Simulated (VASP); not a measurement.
# From one sheet to two: GaS monolayer, part 3 of 5

What are the lattice, gap and band positions of GaS monolayer, and what does a second sheet change?

VASP 6.6.1, plane waves and PAW; the level of theory is named at each step.

So far, gap on the k-mesh (eV): step 2 (relaxing the monolayer) 2.53.

### Step 5. The slab in a field, field -0.1

Level of this step: optB86b-vdW; plane waves and PAW (Ga, S) (VASP).

A field across the slab, with the atoms held, gives the electronic response: the dipole changes linearly with the field, and the energy has a linear term from the slab's own dipole and a quadratic one from its polarisability.

The input, INCAR:

```
SYSTEM = GaS
PREC = Normal
ENCUT = 350
EDIFF = 1E-06
NELM = 120
ISMEAR = 0
SIGMA = 0.03
LREAL = .FALSE.
ALGO = Fast
GGA = MK
AGGAC = 0
LUSE_VDW = .TRUE.
PARAM1 = 0.1234
PARAM2 = 1
LASPH = .TRUE.
NBANDS = 15
LORBIT = 11
LWAVE = .FALSE.
LCHARG = .FALSE.
KPAR = 4
IDIPOL = 3
LDIPOL = .TRUE.
DIPOL = 0.5 0.5 0.5
EFIELD = -0.1
```

The input, POSCAR:

```
GaS
1.0
    3.6134940726      0.0000000000      0.0000000000
   -1.8067470363      3.1293776633      0.0000000000
    0.0000000000      0.0000000000     22.0000000000
Ga S
2 2
Direct
    0.3333333333      0.6666666667      0.4440028664
    0.3333333333      0.6666666667      0.5559971336
    0.6666666667      0.3333333333      0.3936283777
    0.6666666667      0.3333333333      0.6063716223
```

The input, KPOINTS:

```
Automatic mesh
0
Gamma
12 12 1
0 0 0
```

Potentials, in the order of the species: Ga and S (PBE family, release 64).

Run with:

```sh
$ mpirun -np 4 vasp_std
```

What it wrote:

```text
[... set-up lines as in an earlier step ...]
 entering main loop
       N       E                     dE             d eps       ncg     rms          rms(c)
DAV:   1     0.107298450297E+03    0.10730E+03   -0.47588E+03   570   0.627E+02
DAV:   2     0.215524854033E+01   -0.10514E+03   -0.10009E+03   849   0.141E+02
DAV:   3    -0.113609363966E+02   -0.13516E+02   -0.13385E+02   759   0.577E+01
DAV:   4    -0.117335651752E+02   -0.37263E+00   -0.37193E+00   763   0.117E+01
DAV:   5    -0.117431058740E+02   -0.95407E-02   -0.95316E-02   781   0.186E+00    0.891E+00
RMM:   6    -0.112669230990E+02    0.47618E+00   -0.68124E-01   624   0.372E+00    0.593E+00
RMM:   7    -0.112287302381E+02    0.38193E-01   -0.54131E-01   673   0.350E+00    0.134E+00
RMM:   8    -0.112087870418E+02    0.19943E-01   -0.59473E-02   686   0.141E+00    0.232E-01
RMM:   9    -0.112084905139E+02    0.29653E-03   -0.65494E-03   739   0.563E-01    0.857E-02
RMM:  10    -0.112081950603E+02    0.29545E-03   -0.16721E-03   764   0.253E-01    0.324E-02
RMM:  11    -0.112081085564E+02    0.86504E-04   -0.32404E-04   791   0.121E-01    0.365E-02
RMM:  12    -0.112080029487E+02    0.10561E-03   -0.92935E-05   764   0.562E-02    0.158E-02
RMM:  13    -0.112079461686E+02    0.56780E-04   -0.26613E-05   747   0.317E-02    0.521E-03
RMM:  14    -0.112079329314E+02    0.13237E-04   -0.14883E-05   643   0.210E-02    0.313E-03
RMM:  15    -0.112080289480E+02   -0.96017E-04   -0.41970E-05   720   0.224E-02    0.606E-03
RMM:  16    -0.112080529005E+02   -0.23953E-04   -0.10627E-05   670   0.119E-02    0.199E-03
RMM:  17    -0.112080534382E+02   -0.53764E-06   -0.11422E-06   568   0.499E-03
   1 F= -.11208053E+02 E0= -.11208053E+02  d E =-.662718E-15
```

Wall time 75 s (4 MPI ranks of AMD EPYC 7R43, shared host); peak memory 1.5 GiB.

OUTCAR, selected parts (step 5):

```text
   NELECT =      18.0000    total number of electrons

 dipolmoment           0.000000      0.000000     -0.039863 electrons x Angstroem

 E-fermi :  -3.3971

 k-point     1 :       0.0000    0.0000    0.0000
  band No.  band energies     occupation
    ...
      5      -4.3172      2.00000
      6      -4.3172      2.00000
      7      -4.2183      2.00000
      8      -4.2183      2.00000
      9      -3.6692      2.00000
     10      -1.0255      0.00000
     11       0.1344      0.00000
     12       1.5859      0.00000
     13       1.8702      0.00000
     14       1.8703      0.00000
    ...

Total vdW correction in eV:      3.4698400

  Total       -0.0456248     -0.0456248      0.0114122      0.0000000      0.0000000     -0.0000000
  in kB       -0.2938348     -0.2938348      0.0734977      0.0000000      0.0000000     -0.0000000
  external PRESSURE =      -0.1713906 kB  Pullay stress =       0.0000000 kB

 POSITION                                       TOTAL-FORCE (eV/Angst)
 -----------------------------------------------------------------------------------
     -0.00000      2.08625      9.76806         0.000000     -0.000000      0.010910
     -0.00000      2.08625     12.23194        -0.000000      0.000000      0.028644
      1.80675      1.04313      8.65982        -0.000000      0.000000     -0.020998
      1.80675      1.04313     13.34018        -0.000000      0.000000     -0.018556
 -----------------------------------------------------------------------------------
    total drift:                                0.000000     -0.000001     -0.000054

  FREE ENERGIE OF THE ION-ELECTRON SYSTEM (eV)
  ---------------------------------------------------
  free  energy   TOTEN  =       -11.2080534382 eV

  energy  without entropy=      -11.2080534382  energy(sigma->0) =      -11.20805344

Total vdW correction in eV:      3.4699161

 vacuum level on the upper side and lower side of the slab         2.942         1.501

[... 8 parts as in an earlier step ...]

[... 9 further parts left out ...]
```

This step gave:

- electronic cycles: 17
- Fermi energy: -3.397 eV
- dipole moment: 0, 0, -0.03986 e·Å

VASP counts the dipole in electrons times Å, so a positive number points the physical dipole along −c. A positive EFIELD is likewise a physical field along −c.

Energy at zero smearing: -11.20805 eV.

### Step 6. The slab in a field, field 0.1

Changes to INCAR since step 5:

```diff
@@ -23,2 +23,2 @@
 DIPOL = 0.5 0.5 0.5
-EFIELD = -0.1
+EFIELD = 0.1
```

POSCAR is that of step 5.

KPOINTS is that of step 5.

Run with:

```sh
$ mpirun -np 4 vasp_std
```

What it wrote:

```text
[... set-up lines as in an earlier step ...]
 entering main loop
       N       E                     dE             d eps       ncg     rms          rms(c)
DAV:   1     0.107240261467E+03    0.10724E+03   -0.47598E+03   570   0.627E+02
DAV:   2     0.188336237613E+01   -0.10536E+03   -0.99837E+02   846   0.141E+02
DAV:   3    -0.113805191123E+02   -0.13264E+02   -0.13137E+02   766   0.577E+01
DAV:   4    -0.117345536076E+02   -0.35403E+00   -0.35352E+00   792   0.115E+01
[...]
RMM:  15    -0.112080291732E+02   -0.96191E-04   -0.42847E-05   720   0.226E-02    0.652E-03
RMM:  16    -0.112080528312E+02   -0.23658E-04   -0.99089E-06   667   0.118E-02    0.209E-03
RMM:  17    -0.112080534445E+02   -0.61336E-06   -0.11745E-06   569   0.503E-03
   1 F= -.11208053E+02 E0= -.11208053E+02  d E =-.906910E-15
```

It took 65 s on 4 MPI ranks; peak memory 1.5 GiB.

Parts of OUTCAR (step 6):

```text
  Total       -0.0455614     -0.0455614      0.0115249      0.0000000      0.0000000      0.0000000
  in kB       -0.2934269     -0.2934269      0.0742230      0.0000000      0.0000000      0.0000000
  external PRESSURE =      -0.1708769 kB  Pullay stress =       0.0000000 kB

 POSITION                                       TOTAL-FORCE (eV/Angst)
 -----------------------------------------------------------------------------------
     -0.00000      2.08625      9.76806        -0.000000     -0.000000     -0.028646
     -0.00000      2.08625     12.23194        -0.000000     -0.000000     -0.010909
      1.80675      1.04313      8.65982         0.000000     -0.000000      0.018548
      1.80675      1.04313     13.34018         0.000000      0.000000      0.021008
 -----------------------------------------------------------------------------------
    total drift:                                0.000001     -0.000000      0.000056

  FREE ENERGIE OF THE ION-ELECTRON SYSTEM (eV)
  ---------------------------------------------------
  free  energy   TOTEN  =       -11.2080534445 eV

  energy  without entropy=      -11.2080534445  energy(sigma->0) =      -11.20805344

[... 2 parts as in an earlier step ...]

[... 1 further part left out ...]
[key lines of the parts left out:]
E-fermi :  -3.3980
```

This step gave:

```yaml
fermi_energy: -3.398 eV
dipole_moment: 0, 0, 0.03986 e·Å
```

Energy at zero smearing: -11.20805 eV.

### Step 7. With spin-orbit coupling

This step: optB86b-vdW, spin-orbit coupling; plane waves and PAW (Ga, S) (VASP 6.6.1).

For heavy elements spin-orbit coupling shifts the highest filled levels.

Changes to INCAR since step 6:

```diff
@@ -15,4 +15,7 @@
 LASPH = .TRUE.
-NBANDS = 15
-LORBIT = 11
+LNONCOLLINEAR = .TRUE.
+MAGMOM = 0 0 0 0 0 0 0 0 0 0 0 0
+NBANDS = 30
+GGA_COMPAT = .FALSE.
+LSORBIT = .TRUE.
 LWAVE = .FALSE.
@@ -23,2 +26 @@
 DIPOL = 0.5 0.5 0.5
-EFIELD = 0.1
```

POSCAR is that of step 6.

KPOINTS is that of step 6.

The input, KPOINTS_OPT:

```
Line mode
14
Line-mode
Reciprocal
  0.00000000   0.00000000   0.00000000 GAMMA
  0.50000000   0.00000000   0.00000000 M

  0.50000000   0.00000000   0.00000000 M
  0.33333333   0.33333333   0.00000000 K

  0.33333333   0.33333333   0.00000000 K
  0.00000000   0.00000000   0.00000000 GAMMA
```

Run with:

```sh
$ mpirun -np 4 vasp_ncl
```

What it wrote:

```text
[... set-up lines as in an earlier step ...]
 entering main loop
       N       E                     dE             d eps       ncg     rms          rms(c)
DAV:   1     0.111914538367E+03    0.11191E+03   -0.46364E+03  1884   0.633E+02
DAV:   2     0.487983923104E+01   -0.10703E+03   -0.10199E+03  2736   0.144E+02
DAV:   3    -0.111858158535E+02   -0.16066E+02   -0.15895E+02  2410   0.608E+01
DAV:   4    -0.117204178447E+02   -0.53460E+00   -0.53289E+00  2416   0.136E+01
DAV:   5    -0.117360115817E+02   -0.15594E-01   -0.15583E-01  2544   0.236E+00    0.897E+00
RMM:   6    -0.112708410049E+02    0.46517E+00   -0.67562E-01  1985   0.371E+00    0.595E+00
RMM:   7    -0.112338148897E+02    0.37026E-01   -0.54003E-01  2087   0.351E+00    0.135E+00
RMM:   8    -0.112131918449E+02    0.20623E-01   -0.54766E-02  2172   0.139E+00    0.485E-01
RMM:   9    -0.112132662862E+02   -0.74441E-04   -0.75231E-03  2371   0.575E-01    0.135E-01
RMM:  10    -0.112125761757E+02    0.69011E-03   -0.18550E-03  2333   0.273E-01    0.443E-02
RMM:  11    -0.112123976346E+02    0.17854E-03   -0.59843E-04  2481   0.149E-01    0.387E-02
RMM:  12    -0.112123704141E+02    0.27221E-04   -0.11431E-04  2554   0.699E-02    0.235E-02
RMM:  13    -0.112124854230E+02   -0.11501E-03   -0.50072E-05  2356   0.388E-02    0.953E-03
RMM:  14    -0.112125178047E+02   -0.32382E-04   -0.12180E-05  2568   0.192E-02    0.446E-03
RMM:  15    -0.112126137036E+02   -0.95899E-04   -0.96593E-06  2199   0.116E-02    0.238E-03
RMM:  16    -0.112126534741E+02   -0.39771E-04   -0.20491E-05  2478   0.148E-02    0.105E-02
RMM:  17    -0.112126536837E+02   -0.20958E-06   -0.89514E-07  1895   0.495E-03
   1 F= -.11212654E+02 E0= -.11212654E+02  d E =-.842719E-18  mag=     0.0000    -0.0000     0.0000
 Start KPOINTS_OPT (optional k-point list driver)
k-point batch [1-31\42]
       N       E                     dE             ncg
DAV:   1    -0.103267263972E+04   -0.12729E+05     1876
DAV:   2    -0.427987113984E+04   -0.32472E+04     2750
DAV:   3    -0.474157270012E+04   -0.46170E+03     2326
DAV:   4    -0.475746027485E+04   -0.15888E+02     2452
DAV:   5    -0.475786591772E+04   -0.40564E+00     2494
DAV:   6    -0.475788114488E+04   -0.15227E-01     2624
DAV:   7    -0.475788171764E+04   -0.57276E-03     2530
DAV:   8    -0.475788174750E+04   -0.29863E-04     2332
DAV:   9    -0.475788174868E+04   -0.11762E-05     1778
DAV:  10    -0.475788174881E+04   -0.12816E-06     1604
k-point batch [32-42\42]
       N       E                     dE             ncg
DAV:   1     0.968725373908E+04   -0.23277E+04      660
DAV:   2     0.860722570824E+04   -0.10800E+04      966
DAV:   3     0.842648694750E+04   -0.18074E+03      840
DAV:   4     0.841994417481E+04   -0.65428E+01      952
DAV:   5     0.841975239498E+04   -0.19178E+00      916
DAV:   6     0.841974548180E+04   -0.69132E-02      964
DAV:   7     0.841974528720E+04   -0.19461E-03      918
DAV:   8     0.841974527568E+04   -0.11518E-04      890
DAV:   9     0.841974527533E+04   -0.35166E-06      694
```

Wall time 3.8 min (4 MPI ranks); peak memory 2.8 GiB.

OUTCAR, selected parts (step 7):

```text
   k-points           NKPTS =     31   k-points in BZ     NKDIM =     31   number of bands    NBANDS=     30

   NELECT =      18.0000    total number of electrons

 E-fermi :  -3.3782

 k-point     1 :       0.0000    0.0000    0.0000
  band No.  band energies     occupation
    ...
     14      -4.2633      1.00000
     15      -4.1867      1.00000
     16      -4.1867      1.00000
     17      -3.6656      1.00000
     18      -3.6656      1.00000
     19      -1.0251      0.00000
     20      -1.0251      0.00000
     21       0.1325      0.00000
     22       0.1325      0.00000
     23       1.7323      0.00000
    ...

Total vdW correction in eV:      3.4699321

  Total       -0.0505997     -0.0505997      0.0091993      0.0000000     -0.0000000      0.0000000
  in kB       -0.3258746     -0.3258746      0.0592460      0.0000000     -0.0000000      0.0000000
  external PRESSURE =      -0.1975011 kB  Pullay stress =       0.0000000 kB

 POSITION                                       TOTAL-FORCE (eV/Angst)
 -----------------------------------------------------------------------------------
     -0.00000      2.08625      9.76806        -0.000000     -0.000000     -0.008364
     -0.00000      2.08625     12.23194        -0.000000     -0.000000      0.008364
      1.80675      1.04313      8.65982         0.000000     -0.000000     -0.000720
      1.80675      1.04313     13.34018         0.000000      0.000000      0.000720
 -----------------------------------------------------------------------------------
    total drift:                               -0.000011      0.000006      0.000000

  FREE ENERGIE OF THE ION-ELECTRON SYSTEM (eV)
  ---------------------------------------------------
  free  energy   TOTEN  =       -11.2126536837 eV

  energy  without entropy=      -11.2126536837  energy(sigma->0) =      -11.21265368

Total vdW correction in eV:      3.4699883

 vacuum level on the upper side and lower side of the slab         1.889         1.889

 Spin-Orbit-Coupling matrix elements
 Ion:    1  E_soc:     -0.0046250
 Ion:    2  E_soc:     -0.0046250
 Ion:    3  E_soc:     -0.0019334
 Ion:    4  E_soc:     -0.0019334

[... 7 parts as in an earlier step ...]

[... 9 further parts left out ...]
```

Numbers from this step:

- Fermi energy: -3.378 eV
- least gap on mesh and path: 2.525 eV
- least direct gap on mesh and path: 2.640 eV
- dipole moment: 0, 0, 0 e·Å

On-site spin-orbit energy by atom:

| atom | on-site spin-orbit energy (eV) |
| --- | --- |
| Ga1 | -0.0046 |
| Ga2 | -0.0046 |
| S3 | -0.0019 |
| S4 | -0.0019 |

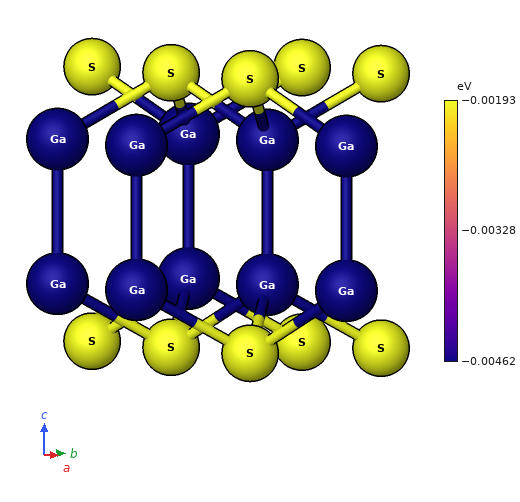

Atoms coloured by on-site spin-orbit energy. 2×1×1 cells are drawn. Some periodic images of atoms are drawn too.

Electronic bands along the path, in eV, zero at the valence-band top; v1 is the highest filled band, c1 the lowest empty one:

| point | v4 | v3 | v2 | v1 | c1 | c2 | c3 | c4 |
| --- | --- | --- | --- | --- | --- | --- | --- | --- |
| Γ | -0.64 | -0.64 | -0.12 | -0.12 | 2.52 | 2.52 | 3.68 | 3.68 |
| M | -1.76 | -1.76 | -1.16 | -1.16 | 2.54 | 2.54 | 2.76 | 2.76 |
| K | -1.50 | -1.48 | -1.32 | -1.30 | 2.72 | 2.74 | 3.78 | 3.81 |
| Γ | -0.64 | -0.64 | -0.12 | -0.12 | 2.52 | 2.52 | 3.68 | 3.68 |

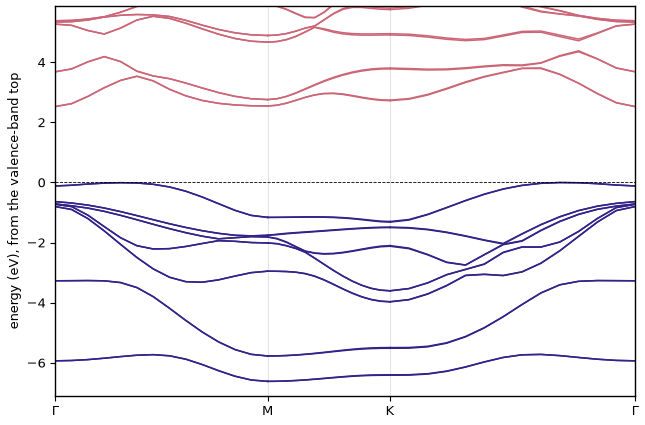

Electronic bands along the path; lines of filled and empty bands in two colours.

(Continued in part 4 of 5.)

[Lines on the potential files, build, host, timing and source positions are cut from VASP's logs without a mark.]

[Logs are printed without paths, hosts, clocks, repeated set-up lines and the standing remarks that a program may print on its own settings, such as how far it seeks lower states.]

[Hosts, paths, dates, database ids (printed as entryN), source tags and the programs' standing remarks are cut or masked in the printed files.]

[Runs that stopped without an error message from VASP are left out.]

[In band tables of VASP the shares of atoms and orbitals are scaled to a sum of 1 inside the atoms' spheres.]
